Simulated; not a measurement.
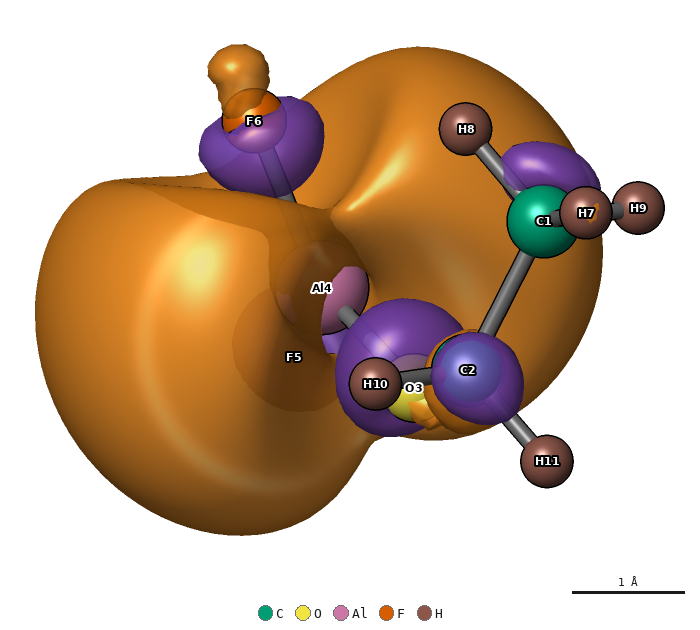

*C2H5AlF2O. The LUMO at ±0.08 Å⁻³ᐟ² (orange and purple are the two phases), seen at an oblique angle.*

Geometry: PBE0-D4/def2-TZVP.

Theory: RKS PBE0-D4/def2-TZVPP.

Input file:

```
crystal:
  periodic: [false, false, false]
  atoms:
    - {symbol: C, position_ang: [0.351203, -0.773167, 1.119552]}
    - {symbol: C, position_ang: [0.295152, -0.952595, -0.380588]}
    - {symbol: O, position_ang: [0.234743, 0.271520, -1.069706]}
    - {symbol: Al, position_ang: [-0.575342, 1.717585, -0.950155]}
    - {symbol: F, position_ang: [-0.209773, 2.926759, -1.987737]}
    - {symbol: F, position_ang: [-1.748929, 1.995755, 0.161054]}
    - {symbol: H, position_ang: [0.418646, -1.742875, 1.619077]}
    - {symbol: H, position_ang: [-0.544808, -0.265625, 1.487725]}
    - {symbol: H, position_ang: [1.227313, -0.184882, 1.404593]}
    - {symbol: H, position_ang: [-0.570658, -1.567628, -0.653404]}
    - {symbol: H, position_ang: [1.187953, -1.481745, -0.729712]}
basis:
  gaussian: {orbitals: def2-TZVPP}
hamiltonian: {xc: pbe0, dispersion: d4}
output: {orbitals: {seedname: orbitals}}
```

Launched as:

```sh
dft run in.yaml --threads 4 --pin off --events-out ev --progress --plain --max-ram 10444MiB
```

Where does this orbital lie, and at what energy?

It lies mainly on Al4 (about 70 %), F6 (about 10 %), F5 (about 10 %) and O3 (about 5 %). Its energy is −0.86 eV.

A run of the PBE0-D4/def2-TZVPP single point behind this (11 atoms in its input) took 2.5 s (wall time) on 4 threads of Arm Neoverse V2. The host was shared, and the program was a development build.
